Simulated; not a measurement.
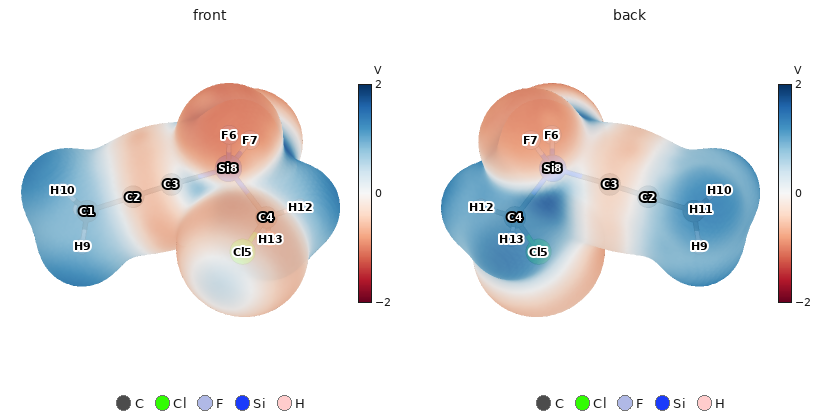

*C4H5ClF2Si (SMILES CC#C[Si](F)(F)CCl). The electrostatic potential painted on the density surface at 0.002 e/bohr³, seen from the front and from behind; red is negative and blue positive.*

Geometry: B3LYP-D3(BJ)/def2-SVP.

These are results of isolated molecule in a Gaussian basis; Kohn-Sham density functional theory, functional PBE0, not measurements.

```xyz
13

C    -2.4405    0.3307   -1.8658
C    -1.1449    0.0640   -1.2643
C    -0.0588   -0.1562   -0.7577
C     1.4214   -1.9073    1.2732
Cl    0.1685   -1.5103    2.5159
F     2.1153    0.8004    0.7401
F     2.6117   -0.9556   -1.0903
Si    1.5205   -0.5208    0.0255
H    -3.2508   -0.1100   -1.2626
H    -2.6217    1.4153   -1.9397
H    -2.4989   -0.0948   -2.8807
H     2.3807   -2.0564    1.7900
H     1.1354   -2.8558    0.7955
```

**Describe the electrostatic potential map.**

The most negative region (about −1.0 V) lies over F6, the most positive (about +1.5 V) over Si8. Cl5 shows a σ-hole: about +0.4 V at the tip opposite its bond, against about −0.6 V on its flanks.

**How polar is the molecule by this calculation?**

Its dipole moment is 3.19 D.

The run behind this (13 atoms in its input) needed 6.9 s of wall time on 4 threads of Arm Neoverse V1. Command: `dft run input.yaml --threads 4 --pin off --max-ram 7830MiB --events-out events.jsonl --progress --plain --runs-dir runs`. The host was shared, so the time is rough. The program was a development build.
